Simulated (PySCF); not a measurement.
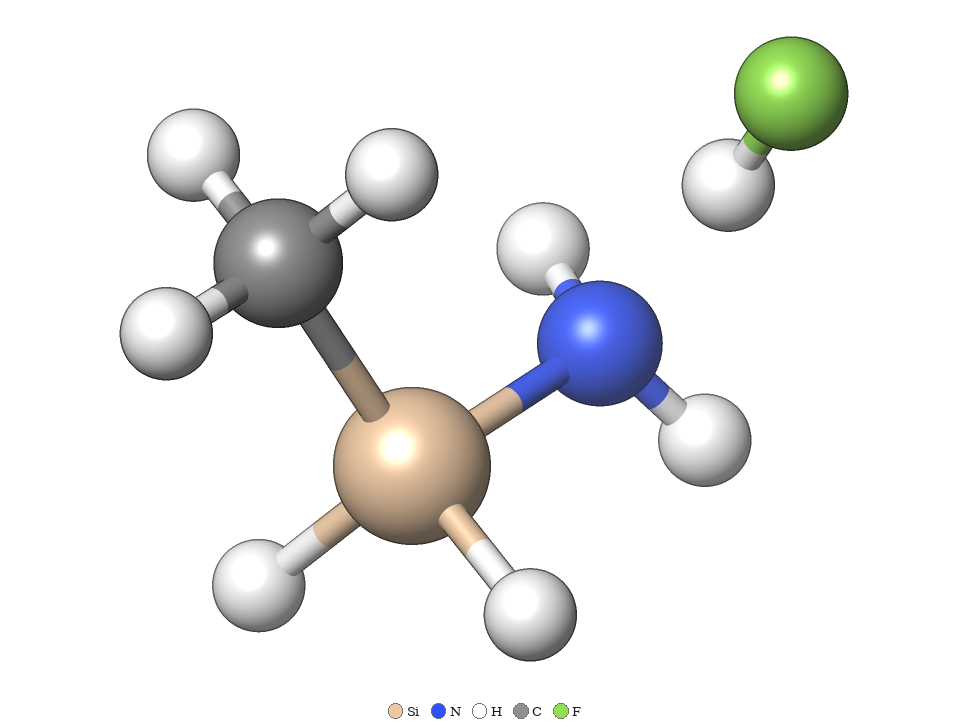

Ball-and-stick drawing of a structure.

The computed structure is the end point of a PBE0-D4/def2-TZVP optimisation. No frequency run is at hand to confirm it as a minimum.

Identify the structure.

It has 12 atoms: 1 carbon, 8 hydrogen, 1 fluorine, 1 nitrogen and 1 silicon (CH8FNSi). Judged by distances it falls into 2 fragments: CH7NSi, HF. This geometry has C1 symmetry. Coordination: 1 Si tetrahedral; 1 N trigonal pyramidal; 1 C tetrahedral.

Timing: the PBE0-D4/def2-TZVP run behind this (12 atoms in its input) took 10 min of wall time on 4 threads of Intel Xeon at 2.5 GHz. The host was shared with other jobs, which can slow a run.
